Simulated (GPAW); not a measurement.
# The (001) face of hcp Ti (7-atom slab): surface electronic structure

How far below the vacuum do the levels of the (001) face of hcp Ti (7-atom slab) lie, and where along the normal do they sit?

Method: DFT, PBEsol, PAW datasets of GPAW, plane waves, scalar-relativistic, in GPAW 26.7.0.

## Step 1: The starting structure

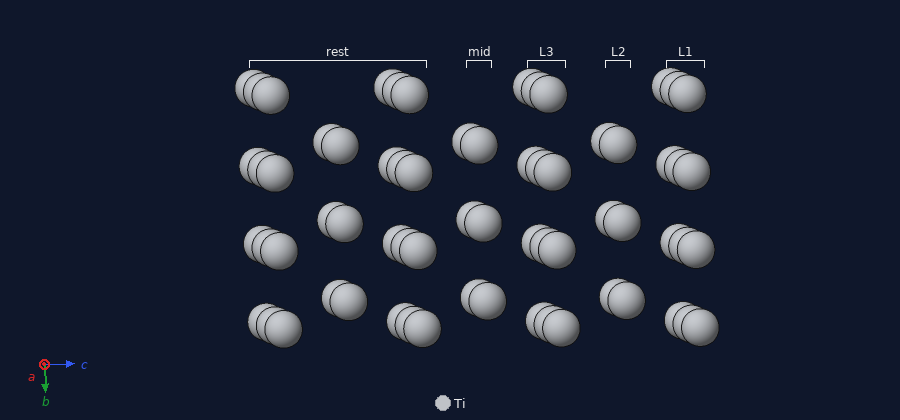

The starting structure, seen from the side, with the c axis across the page (titanium light grey). 2×3×1 cells are drawn. Some periodic images of atoms are drawn too.

The cell holds 7 atoms: 7 Ti. Its edges and angles: a = 2.951 Å, b = 2.951 Å, c = 28.050 Å, α = 90.0°, β = 90.0°, γ = 60.0°. It derives from Ti. How the cell was made: stoichiometric; both faces alike; layers: 7. Regions: L1, 1 atom (1 Ti); L2, 1 atom (1 Ti); L3, 1 atom (1 Ti); mid, 1 atom (1 Ti); rest, 3 atoms (3 Ti). Vacuum lies along c.

As a file:

```xyz
7
Lattice="2.9510 0.0000 0.0000 1.4755 2.5556 0.0000 0.0000 0.0000 28.0497" Properties=species:S:1:pos:R:3
Ti    0.0000    0.0000   21.0497
Ti    2.9510    1.7038   18.7081
Ti    0.0000    0.0000   16.3665
Ti    2.9510    1.7038   14.0249
Ti    0.0000    0.0000   11.6832
Ti    2.9510    1.7038    9.3416
Ti    0.0000    0.0000    7.0000
```

## Step 2: Relaxing the atoms

Levels and vacuum steps follow bond lengths, so the atoms are relaxed first. 3 atoms are held to stand for the bulk.

run.py

```python
import json
import numpy as np
from ase import Atoms
from ase.parallel import paropen
from gpaw import GPAW, PW, FermiDirac, Mixer, MixerDif, setup_paths
from ase.constraints import FixAtoms
from ase.optimize import BFGS

setup_paths.insert(0, '.')
atoms = Atoms(['Ti', 'Ti', 'Ti', 'Ti', 'Ti', 'Ti', 'Ti'],
              cell=[[2.951, 0.0, 0.0], [1.4755, 2.555641, 0.0], [0.0, 0.0, 28.049711]],
              scaled_positions=[[0.0, 0.0, 0.750443], [0.666667, 0.666667, 0.666962], [0.0, 0.0, 0.583481], [0.666667, 0.666667, 0.5], [0.0, 0.0, 0.416519], [0.666667, 0.666667, 0.333038], [0.0, 0.0, 0.249557]],
              pbc=(True, True, True))
params = dict(mode=PW(420),
              xc='PBEsol',
              kpts={'size': (12, 12, 1), 'gamma': True},
              occupations=FermiDirac(0.05),
              nbands=-8,
              maxiter=200,
              txt='gs.txt',
              mixer=Mixer(0.05, 8, 80))
atoms.set_constraint(FixAtoms([2, 3, 4]))
atoms.calc = calc = GPAW(**params)
opt = BFGS(atoms, trajectory='relax.traj', logfile='relax.log')
done = opt.run(fmax=0.03, steps=45)
atoms.get_potential_energy()
ef = calc.get_fermi_level()
nk, ns = len(calc.get_ibz_k_points()), calc.get_number_of_spins()
out = dict(free=atoms.get_potential_energy(force_consistent=True), ef=ef, nel=calc.get_number_of_electrons(), cell=atoms.cell[:], frac=atoms.get_scaled_positions(wrap=False),
           eig=[[calc.get_eigenvalues(k, s) for k in range(nk)] for s in range(ns)], forces=atoms.get_forces(apply_constraint=False), done=bool(done))
out['v'] = calc.get_electrostatic_potential().mean(axis=(0, 1))
with paropen('out.json', 'w') as f:
    json.dump(out, f, default=lambda a: a.tolist())
```

The run is started by

```console
gpaw-setup -f PBEsol Ti > setup.log
OMP_NUM_THREADS=1 mpirun -n 4 gpaw python run.py > run.log
```

Numbers of over 12 decimals in the logs are rounded to 6 here.

Log:

```text
__  _  _
 | _ |_)|_||  |
 |__||  | ||/\| - 26.7.0

units:  Angstrom and eV
cores:  4
OpenMP: True

Versions:

Paths:

Git-hashes:

OMP_NUM_THREADS: 1

Environment variables:
  GPAW_CPUPY:          False
  GPAW_DEBUG:          False
  GPAW_MPI_BACKEND:    cgpaw
  GPAW_MPI_OPTIONS:    None
  GPAW_NO_C_EXTENSION: False
  GPAW_NO_GPU_MPI:     False
  GPAW_TRACE:          False
  GPAW_USE_GPUS:       False

Input parameters:
  mode=PW(ecut=420.0),
  kpts=MonkhorstPack(size=(12, 12, 1), gamma=True),
  maxiter=200,
  mixer=Pulay(name='pulay', nmaxold=8, beta=0.05, weight=80, sigma=0.015, g_ss=None),
  nbands=-8,
  occupations=Occupations(name='fermi-dirac', width=0.05, fixmagmom=False),
  xc=XC(name='PBEsol')

Diagonalizing LCAO Hamiltonian
Converting LCAO to pw mode

       Ti

                Ti

       Ti
                Ti

       Ti

                Ti

       Ti

Atoms  # Å, Bohr magnetons
|   | symbol |        x |        y |         z |    initial magnetic moments |
|---|--------|----------|----------|-----------|-----------------------------|
| 0 |     Ti | 0.000000 | 0.000000 | 21.049709 | ( 0.0000,  0.0000,  0.0000) |
| 1 |     Ti | 2.951001 | 1.703762 | 18.708091 | ( 0.0000,  0.0000,  0.0000) |
| 2 |     Ti | 0.000000 | 0.000000 | 16.366473 | ( 0.0000,  0.0000,  0.0000) |
| 3 |     Ti | 2.951001 | 1.703762 | 14.024855 | ( 0.0000,  0.0000,  0.0000) |
| 4 |     Ti | 0.000000 | 0.000000 | 11.683238 | ( 0.0000,  0.0000,  0.0000) |
| 5 |     Ti | 2.951001 | 1.703762 |  9.341620 | ( 0.0000,  0.0000,  0.0000) |
| 6 |     Ti | 0.000000 | 0.000000 |  7.000002 | ( 0.0000,  0.0000,  0.0000) |

Unit cell  # Å
| periodic |        x |        y |         z |   lengths |    angles |
|----------|----------|----------|-----------|-----------|-----------|
|      yes | 2.951000 | 0.000000 |  0.000000 |  2.951000 | 90.000000 |
|      yes | 1.475500 | 2.555641 |  0.000000 |  2.951000 | 90.000000 |
|      yes | 0.000000 | 0.000000 | 28.049711 | 28.049711 | 60.000000 |

Number of symmetries: 2
Symmetry operations  # r_c * U_cc + t_c -> r_c
|   | kind |            matrix            |
|---|------|------------------------------|
| 0 |  E   |  1, 0, 0,  0, 1, 0,  0, 0, 1 |
| 1 |  σ   |  1, 0, 0,  0, 1, 0,  0, 0,-1 |

BZ-sampling:
  Number of BZ points: 144
  Number of IBZ points: 74

  Monkhorst-Pack size: [12, 12, 1]
  Monkhorst-Pack shift: [0.041667, 0.041667, 0.0]

K-points  # in reciprocal-cell coordinates
|     |                                coordinates |     weight |
|-----|--------------------------------------------|------------|
|   0 | ( -0.00000000,  -0.00000000,   0.00000000) | 0.00694444 |
|   1 | ( -0.00000000,   0.08333333,   0.00000000) | 0.01388889 |
|   2 | ( -0.00000000,   0.16666667,   0.00000000) | 0.01388889 |
|   3 | ( -0.00000000,   0.25000000,   0.00000000) | 0.01388889 |
|   4 | ( -0.00000000,   0.33333333,   0.00000000) | 0.01388889 |
|   5 | ( -0.00000000,   0.41666667,   0.00000000) | 0.01388889 |
|   6 | ( -0.00000000,   0.50000000,   0.00000000) | 0.00694444 |
|   7 | (  0.08333333,  -0.41666667,   0.00000000) | 0.01388889 |
|   8 | (  0.08333333,  -0.33333333,   0.00000000) | 0.01388889 |
|   9 | (  0.08333333,  -0.25000000,   0.00000000) | 0.01388889 |
| ... |                                            |            |
|  73 | (  0.50000000,   0.50000000,   0.00000000) | 0.00694444 |

Plane wave coefficients: 4199
Cutoff: 420.0 eV

Spin-components: 1 (collinear spins)
Bands:           50
Projectors:      42
Spin-degeneracy: 2
Datatype:        complex128

  Storage: CPU
  Wave functions: 240_648_000 bytes (60_162_000 per core)
  Projectors: 105_885_120 bytes (26_471_280 per core)

Parallelization:
  kpt:    4
  domain: 1
  band:   1

Density:
  Valence electrons: 84.0
  Components: 1
  Grid points: [ 14  14 135]
  Charge: 0.0  # |e|

Potential:
  Grid points: [ 14  14 135]

species:
  Ti:
    name:    Titanium
    Z:       22.0
    valence: 12
    core:    10
    charge:  0.0  # [|e|]
    compensation charges:
      type: gauss
      rc: 0.38  # [Å]
      lmax: 2
    cutoffs:
      filter: 2.23  # [Å]
      core: 1.02  # [Å]
    projectors
    | kind |    occ | energy [eV] | rcut [Å] |
    |------|--------|-------------|----------|
    |   3s |  2.000 |     -62.441 |    1.270 |
    |   4s |  2.000 |      -4.477 |    1.270 |
    |   3p |  6.000 |     -38.776 |    1.058 |
    |   4p |  0.000 |      -1.449 |    1.058 |
    |   3d |  2.000 |      -4.275 |    1.058 |
    |    d |        |      22.937 |    1.058 |

    Using partial waves for Ti as LCAO basis

Reference energy: -162384.233534  # eV

eigensolver:
  PPCG
  Converge bands: occupied
  niter=2

density mixing:
  Pulay-Mixer
  Linear mixing parameters: 0.05
  Old densities: 8
  Fourier metric: weight=80, sigma=0.015

occupation numbers:
  Fermi-Dirac:
    width: 0.0500  # eV

poisson solver:
  ecut: 3360.0  # eV

xc functional:
  name: PBEsol with 2 nearest neighbor stencil

Initialization done in: 3.190 s

convergence criteria:
- Maximum [total energy] change in last 3 cyles: 0.0005 eV / valence electron
- Maximum integral of absolute [dens]ity change: 0.0001 electrons / valence electron
- Maximum integral of absolute [eigenst]ate change: 4e-08 eV^2 / valence electron
maximum number of iterations: 200

SCF iterations
|iter     |     time |      energy | eigst |  dens |
|---------|----------|-------------|-------|-------|
|iter:   1|       0s |  -51.250793 | +0.11 |       |
|iter:   2|       5s |  -64.898628 | +0.51 | -1.11 |
|iter:   3|      10s |  -49.317644 | -0.45 | -0.76 |
|iter:   4|      15s |  -48.975387 | -1.14 | -1.18 |
|iter:   5|      20s |  -47.825878 | -0.48 | -1.25 |
|iter:   6|      26s |  -47.790677 | -1.12 | -1.64 |
|iter:   7|      31s |  -47.648331 | -1.75 | -1.60 |
|iter:   8|      36s |  -47.638071 | -1.94 | -1.81 |
|iter:   9|      41s |  -47.635044c| -2.78 | -2.00 |
|iter:  10|      46s |  -47.658432c| -2.32 | -2.03 |
|iter:  11|      52s |  -47.635069c| -2.78 | -2.09 |
|iter:  12|      57s |  -47.640552c| -3.36 | -2.17 |
|iter:  13|      62s |  -47.655948c| -2.31 | -2.18 |
|iter:  14|      67s |  -47.644286c| -2.76 | -2.18 |
|iter:  15|      72s |  -47.643895c| -3.17 | -2.59 |
|iter:  16|      77s |  -47.644256c| -3.64 | -2.74 |
|iter:  17|      83s |  -47.644393c| -3.82 | -2.82 |
|iter:  18|      88s |  -47.644029c| -3.92 | -2.96 |
|iter:  19|      93s |  -47.644142c| -4.11 | -3.15 |
|iter:  20|      98s |  -47.644133c| -4.93 | -3.13 |
|iter:  21|     103s |  -47.644068c| -5.48 | -3.26 |
|iter:  22|     108s |  -47.644011c| -4.95 | -3.38 |
[...]
dipole moment: (-49.307813, -28.467886, 0.000260)  # |e|*Ang

Fermi level: 3.057
Eigenvalues  # (at kpt = [-0.000, -0.000, 0.000])
| band index |      eig [eV] | occ [0-2] |
|------------|---------------|-----------|
[...]
|        ... |               |           |
[...]
|        ... |               |           |
[...]
No gap
No difference between direct/indirect transitions

Forces  # eV/Ang
|        x |        y |        z |
|----------|----------|----------|
[...]
Force computation time: 0.644  # s

[...]
Ti

Atoms  # Å, Bohr magnetons
|   | symbol |        x |        y |         z |    initial magnetic moments |
|---|--------|----------|----------|-----------|-----------------------------|
[...]
| 6 |     Ti | 0.000002 | 0.000001 |  7.251753 | ( 0.0000,  0.0000,  0.0000) |

Unit cell  # Å
| periodic |        x |        y |         z |   lengths |    angles |
|----------|----------|----------|-----------|-----------|-----------|
|      yes | 2.951000 | 0.000000 |  0.000000 |  2.951000 | 90.000000 |
|      yes | 1.475500 | 2.555641 |  0.000000 |  2.951000 | 90.000000 |
|      yes | 0.000000 | 0.000000 | 28.049711 | 28.049711 | 60.000000 |

Initialization done in: 0.868 s

convergence criteria:
- Maximum [total energy] change in last 3 cyles: 0.0005 eV / valence electron
- Maximum integral of absolute [dens]ity change: 0.0001 electrons / valence electron
- Maximum integral of absolute [eigenst]ate change: 4e-08 eV^2 / valence electron
maximum number of iterations: 200

SCF iterations
|iter     |     time |      energy | eigst |  dens |
|---------|----------|-------------|-------|-------|
|iter:   1|    1523s |  -53.266445 | -0.24 |       |
[...]
|iter:  10|    1570s |  -47.873912 | -1.92 | -1.94 |
|iter:  11|    1575s |  -48.060648 | -1.59 | -2.11 |
|iter:  12|    1580s |  -48.343935 | -2.02 | -1.63 |
|iter:  13|    1585s |  -48.210904 | -2.91 | -1.44 |
|iter:  14|    1590s |  -47.972572 | -2.03 | -1.50 |
|iter:  15|    1596s |  -47.915276 | -1.38 | -1.73 |
|iter:  16|    1601s |  -47.866899 | -2.10 | -1.91 |
|iter:  17|    1606s |  -47.879756 | -2.45 | -2.61 |
[...]
|iter:  40|    1711s |  -47.864606c| -7.04 | -4.75c|
|iter:  41|    1714s |  -47.864607c| -7.05 | -4.74c|
|iter:  42|    1716s |  -47.864607c| -7.58c| -4.81c|

Converged in 42 steps
SCF loop duration: 198.061 s (4.716 s/step)
Energy contributions relative to reference atoms: (reference = -162384.233534)

Energy contributions:
  Kinetic:          30.242710
  Coulomb:         -29.546896
  Zero:              0.222564
  External:          0.000000
  Xc:              -48.741665
  Entropy:          -0.082640
  Spinorbit:         0.000000
  ----------------------------
  Free energy:     -47.905926
  Extrapolated:    -47.864607

dipole moment: (-49.309097, -28.468631, 0.000137)  # |e|*Ang

Fermi level: 3.047
Eigenvalues  # (at kpt = [-0.000, -0.000, 0.000])
| band index |      eig [eV] | occ [0-2] |
|------------|---------------|-----------|
[...]
|        ... |               |           |
[...]
|        ... |               |           |
[...]
No gap
No difference between direct/indirect transitions

Forces  # eV/Ang
|        x |        y |        z |
|----------|----------|----------|
[...]
|  0.00001 | -0.00001 | -0.04471 |  # Ti   6

Force computation time: 0.650  # s

       Ti

                Ti

       Ti
                Ti

       Ti
                Ti

       Ti

Atoms  # Å, Bohr magnetons
|   | symbol |        x |        y |         z |    initial magnetic moments |
|---|--------|----------|----------|-----------|-----------------------------|
| 0 |     Ti | 0.000002 | 0.000001 | 20.802338 | ( 0.0000,  0.0000,  0.0000) |
| 1 |     Ti | 2.951001 | 1.703761 | 18.688253 | ( 0.0000,  0.0000,  0.0000) |
| 2 |     Ti | 0.000000 | 0.000000 | 16.366473 | ( 0.0000,  0.0000,  0.0000) |
| 3 |     Ti | 2.951001 | 1.703762 | 14.024855 | ( 0.0000,  0.0000,  0.0000) |
| 4 |     Ti | 0.000000 | 0.000000 | 11.683238 | ( 0.0000,  0.0000,  0.0000) |
| 5 |     Ti | 2.951001 | 1.703761 |  9.361458 | ( 0.0000,  0.0000,  0.0000) |
| 6 |     Ti | 0.000002 | 0.000001 |  7.247373 | ( 0.0000,  0.0000,  0.0000) |

Unit cell  # Å
| periodic |        x |        y |         z |   lengths |    angles |
|----------|----------|----------|-----------|-----------|-----------|
|      yes | 2.951000 | 0.000000 |  0.000000 |  2.951000 | 90.000000 |
|      yes | 1.475500 | 2.555641 |  0.000000 |  2.951000 | 90.000000 |
|      yes | 0.000000 | 0.000000 | 28.049711 | 28.049711 | 60.000000 |

Initialization done in: 0.887 s

convergence criteria:
- Maximum [total energy] change in last 3 cyles: 0.0005 eV / valence electron
- Maximum integral of absolute [dens]ity change: 0.0001 electrons / valence electron
- Maximum integral of absolute [eigenst]ate change: 4e-08 eV^2 / valence electron
maximum number of iterations: 200

SCF iterations
|iter     |     time |      energy | eigst |  dens |
|---------|----------|-------------|-------|-------|
|iter:   1|    1723s |  -47.871934c| -2.89 |       |
[...]
|iter:   3|    1734s |  -47.871146c| -3.07 | -2.44 |
|iter:   4|    1739s |  -47.865475c| -3.96 | -2.42 |
|iter:   5|    1744s |  -47.865082c| -4.26 | -3.03 |
|iter:   6|    1750s |  -47.864854c| -4.44 | -3.30 |
|iter:   7|    1755s |  -47.864772c| -4.65 | -3.49 |
|iter:   8|    1760s |  -47.864809c| -5.49 | -3.65 |
|iter:   9|    1766s |  -47.864788c| -5.31 | -3.76 |
|iter:  10|    1771s |  -47.864789c| -6.36 | -4.11c|
|iter:  11|    1776s |  -47.864798c| -5.99 | -4.11c|
|iter:  12|    1782s |  -47.864799c| -5.68 | -4.02c|
|iter:  13|    1787s |  -47.864788c| -6.03 | -3.92 |
|iter:  14|    1792s |  -47.864787c| -6.78 | -4.29c|
|iter:  15|    1798s |  -47.864787c| -7.10 | -4.44c|
|iter:  16|    1803s |  -47.864785c| -6.89 | -4.46c|
|iter:  17|    1808s |  -47.864786c| -7.43c| -4.93c|

Converged in 17 steps
SCF loop duration: 90.446 s (5.320 s/step)
Energy contributions relative to reference atoms: (reference = -162384.233534)

Energy contributions:
  Kinetic:          30.009879
  Coulomb:         -29.382992
  Zero:              0.223132
  External:          0.000000
  Xc:              -48.673289
  Entropy:          -0.083031
  Spinorbit:         0.000000
  ----------------------------
  Free energy:     -47.906302
  Extrapolated:    -47.864786

dipole moment: (-49.309000, -28.468580, 0.001193)  # |e|*Ang

Fermi level: 3.046
Eigenvalues  # (at kpt = [-0.000, -0.000, 0.000])
| band index |      eig [eV] | occ [0-2] |
|------------|---------------|-----------|
[...]
|        ... |               |           |
[...]
|         38 |         3.375 |     0.003 |
|         39 |         3.607 |     0.000 |
|         40 |         3.607 |     0.000 |
|         41 |         3.649 |     0.000 |
|         42 |         3.649 |     0.000 |
|         43 |         3.659 |     0.000 |
|         44 |         3.659 |     0.000 |
|        ... |               |           |
|         49 |         3.841 |     0.000 |

No gap
No difference between direct/indirect transitions

Forces  # eV/Ang
|        x |        y |        z |
|----------|----------|----------|
|  0.00000 |  0.00000 |  0.01519 |  # Ti   0
|  0.00000 |  0.00000 | -0.00619 |  # Ti   1
| -0.00000 | -0.00000 | -0.31339 |  # Ti   2
| -0.00001 | -0.00000 |  0.00000 |  # Ti   3
| -0.00000 | -0.00000 |  0.31339 |  # Ti   4
|  0.00000 |  0.00000 |  0.00619 |  # Ti   5
|  0.00000 |  0.00000 | -0.01519 |  # Ti   6

Force computation time: 0.661  # s

timing:  # [seconds]
  Total:  1818.019  # ━━━━━━━━━━━━━━━━━━━━━━━━━━━━━━━━━━━━━━━━━━━━━━━━━━━━━━━
  Init:      2.911  #
  SCF:    1798.772  # ━━━━━━━━━━━━━━━━━━━━━━━━━━━━━━━━━━━━━━━━━━━━━━━━━━━━━━╸
  Forces:    7.079  #
  Move:      8.681  # ╸

Max RSS: 291.723  # MiB
```

The job ended after 30 min (4 MPI ranks of Arm Neoverse V2, shared host; 2 h of CPU time).

The steps of the relaxation:

| step | energy less that of the first step (eV) | largest force (eV/Å) |
| --- | --- | --- |
| 1 | 0.0000 | 0.7917 |
| 2 | -0.0288 | 0.7597 |
| 3 | -0.0277 | 1.3292 |
| 4 | -0.1697 | 0.3847 |
| 5 | -0.1874 | 0.1923 |
| 6 | -0.1904 | 0.1818 |
| 7 | -0.1922 | 0.1973 |
| 8 | -0.2066 | 0.2649 |
| 9 | -0.2168 | 0.1883 |
| 10 | -0.2205 | 0.0457 |
| 11 | -0.2207 | 0.0152 |

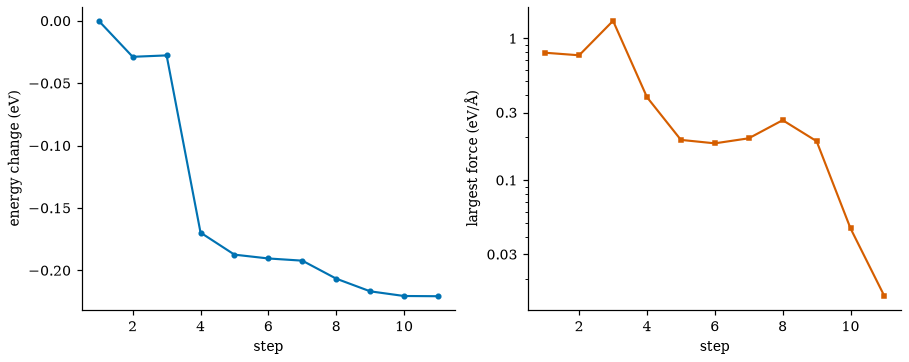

Energy and largest force along the relaxation.

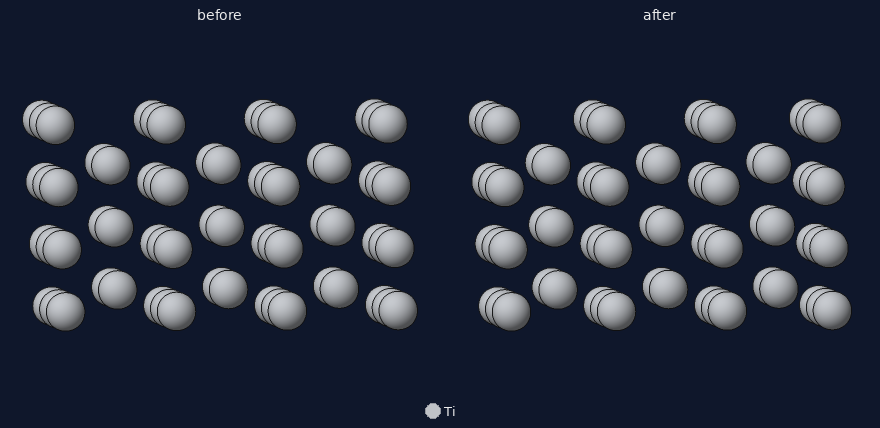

The structure before and after the relaxation, drawn at the same scale.

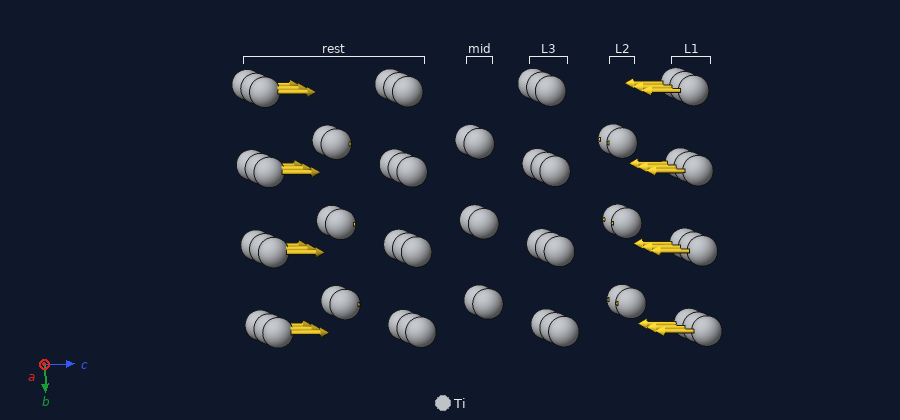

Displacements in the relaxation, exaggerated; the longest in the cell stands for 0.25 Å. 2×3×1 cells are drawn. Some periodic images of atoms are drawn too.

The atoms that moved most (Å):

| atom | dx | dy | dz | length |
| --- | --- | --- | --- | --- |
| Ti1 | 0.000 | 0.000 | -0.247 | 0.247 |
| Ti7 | 0.000 | 0.000 | 0.247 | 0.247 |
| Ti2 | 0.000 | 0.000 | -0.020 | 0.020 |
| Ti6 | 0.000 | 0.000 | 0.020 | 0.020 |

Final coordinates:

```xyz
7
Lattice="2.9510 0.0000 0.0000 1.4755 2.5556 0.0000 0.0000 0.0000 28.0497" Properties=species:S:1:pos:R:3
Ti    0.0000    0.0000   20.8023
Ti    2.9510    1.7038   18.6883
Ti    0.0000    0.0000   16.3665
Ti    2.9510    1.7038   14.0249
Ti    0.0000    0.0000   11.6832
Ti    2.9510    1.7038    9.3615
Ti    0.0000    0.0000    7.2474
```

This step gave:

```yaml
free_energy: -47.91 eV
fermi_energy: 3.046 eV
work_function_upper_face: 4.462 eV
work_function_lower_face: 4.462 eV
```

The relaxation ends 32 meV an atom lower, with a reported largest force of 0.015 eV/Å.

[end of part 1 of 3]

[Logs are printed without paths, hosts, clocks, repeated set-up lines and the standing remarks that a program may print on its own settings, such as how far it seeks lower states.]

[Hosts, paths, dates, database ids (printed as entryN), source tags and the programs' standing remarks are cut or masked in the printed files.]

[Maps of the electrostatic potential energy from the unnamed code leave out the sawtooth potential of an applied field or a dipole correction, so their vacuum need not be flat; work functions include it.]
